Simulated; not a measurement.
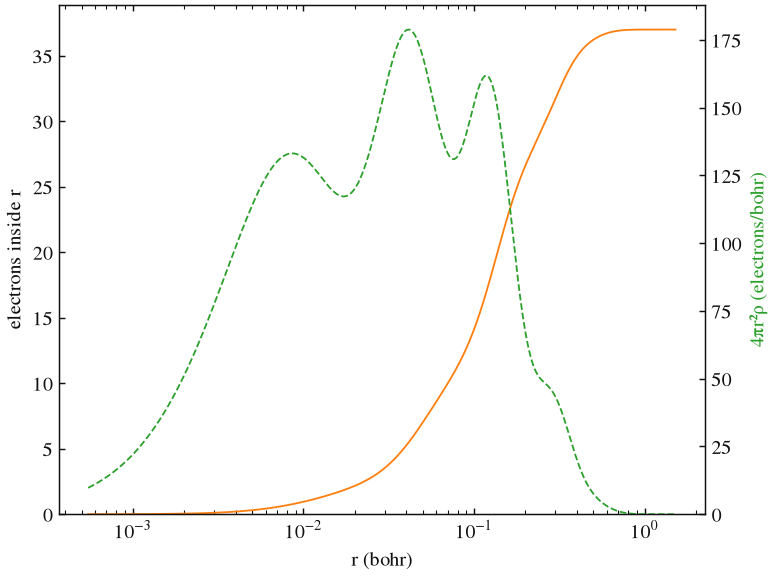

The U⁵⁵⁺ ion; electrons: [Kr] 5s1 (high spin). All numbers are computed, not measured: scalar-relativistic Kohn-Sham, PBEsol, spin-polarised, spherical densities, finite nucleus (the in-house radial solver).

The plot shows the number of electrons inside radius r (solid) and the radial density 4πr²ρ (dashed).

> What does the plot show?

The count levels off at 37 electrons. Half of them lie within 0.128 bohr, 90 % within 0.340 bohr and 99 % within 0.575 bohr. The radial density has minima at 0.0172 and 0.0761 bohr, where the count stands at 1.8 and 10.8; these part the shells that the density resolves.

Run time: the run behind this took 0.25 s on one thread (processor not recorded).
